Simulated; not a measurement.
Input file:

```
crystal:
  lattice:
    - [3.6701124129, 0.0, 0.0]
    - [0.0, 5.1131839493, 0.0]
    - [0.0, 0.0, 7.8860731936]
  atoms:
    - { symbol: Lu, position: [0.0, 0.0, 0.8325073901] }
    - { symbol: Lu, position: [0.5, 0.5, 0.1674926099] }
    - { symbol: Lu, position: [0.0, 0.0, 0.3997671368] }
    - { symbol: Lu, position: [0.5, 0.5, 0.6002328632] }
    - { symbol: F, position: [0.0, 0.2487306387, 0.1177997002] }
    - { symbol: F, position: [0.0, 0.7512693613, 0.1177997002] }
    - { symbol: F, position: [0.5, 0.7487306387, 0.8822002998] }
    - { symbol: F, position: [0.5, 0.2512693613, 0.8822002998] }
basis:
  ecutwfc: 420
kpoints:
  mp_grid: { grid: [8, 6, 4] }
hamiltonian:
  xc: pbe
scf:
  occupations: { method: gaussian, width: 0.1 }
output:
  forces: true
  stress: true
  eigenvalues: true
  write_density: true
  write_potential: true
  elf: true
  volumetric_format: npy
relax:
  adjacent_minimum: "off"
  f_tol: 0.01
  max_steps: 80
  cell: { stress_tol: 0.05 }
```

Run with:

```sh
dft run input.yaml --threads 1 --pin off --max-ram 2560MiB --backend cpu --events-out ev --progress --plain --runs-dir out
```

Below, planes, directions and counts refer to the conventional cell (a = 3.67 Å, b = 5.11 Å, c = 7.87 Å, α = 90.00°, β = 90.00°, γ = 90.00°).

The fields are those of the run's last geometry, not of the input's.

Space group Pmmn; a generated structure, not necessarily the stable one.

These are results of DFT PBE, scalar-relativistic, plane waves, PAW, not measurements.

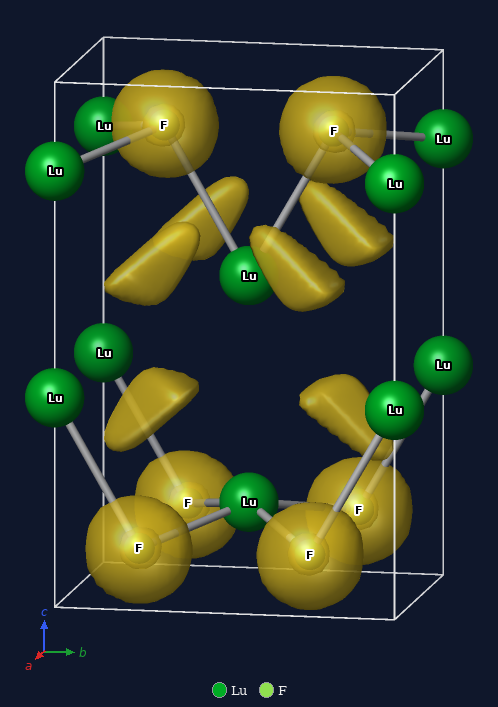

LuF. Isosurface of the electron localisation function at 0.7 (yellow), seen slightly off an axis. Core shells and regions of very low density are left out. Sticks mark near contacts.

Core electrons are frozen (PAW), and the valence fields are smoothed inside the atomic spheres.

**Identify the bonds, lone pairs and shells in this picture.**

At this value the surface marks out four regions wrapped around F (the valence shell of each) and four pockets between the atoms, centred on no nucleus (multi-centre or interstitial), counted in one cell of 8 atoms. Regions shared between cells count once.

Values along some short contacts:
Lu–F (2.27 Å): the ELF peaks at about 0.80 in the valence shell of F, 0.6 Å from its nucleus, and drops to about 0.10 between the two atoms: no localised pair shows between them. Lu–F (2.55 Å): the ELF is about 0.05 at the midpoint (no shared electron pair shows on this line).

The PBE cell relaxation behind this (8 atoms in its input) needed 19 min of wall time on one thread of Intel Xeon at 2.5 GHz (Skylake/Cascade Lake), with a peak memory of 0.77 GiB. The host was shared, so the time is rough. The program was a development build.
